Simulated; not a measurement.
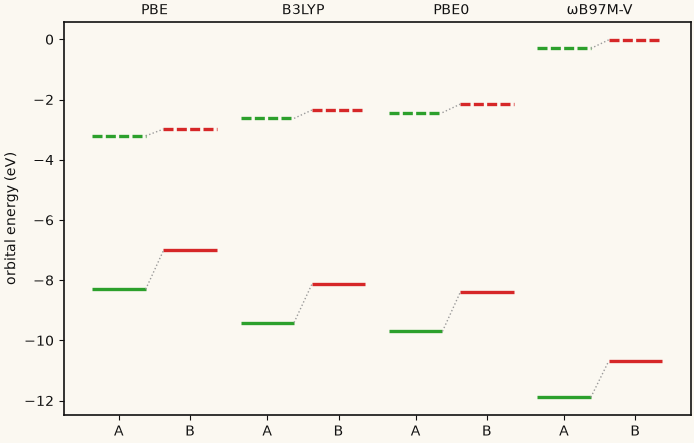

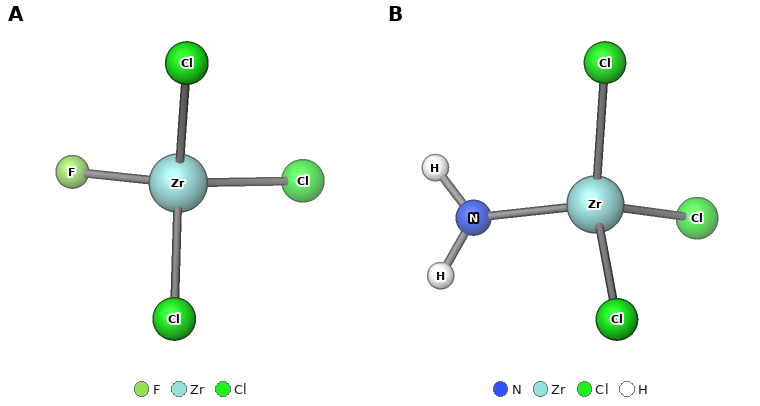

One change: A, ZrCl₃F (SMILES [F][Zr]([Cl])([Cl])[Cl]), becomes B, ZrNH₂Cl₃ (SMILES [NH2][Zr]([Cl])([Cl])[Cl]). F on Zr is replaced by NH₂. HOMO (solid) and LUMO (dashed) computed in def2-TZVPP at PBE0-D4/def2-TZVP geometries, both minima by their frequencies, gas phase.

Q: What does the change do to HOMO and LUMO?

A: PBE: the HOMO rises by 1.29 eV, the LUMO rises by 0.23 eV, and the separation goes from 5.09 to 4.03 eV. B3LYP: the HOMO rises by 1.27 eV, the LUMO rises by 0.28 eV, and the separation goes from 6.78 to 5.79 eV. PBE0: the HOMO rises by 1.30 eV, the LUMO rises by 0.28 eV, and the separation goes from 7.27 to 6.25 eV. ωB97M-V: the HOMO rises by 1.20 eV, the LUMO rises by 0.28 eV, and the separation goes from 11.59 to 10.68 eV.

Q: Do the functionals agree on the effect?

A: They agree on the direction for both levels; the HOMO shift lies between 1.20 and 1.30 eV and the LUMO shift between 0.23 and 0.28 eV, while the separations themselves differ by up to 6.6 eV between functionals.

Known limits of this run: core potentials past krypton.
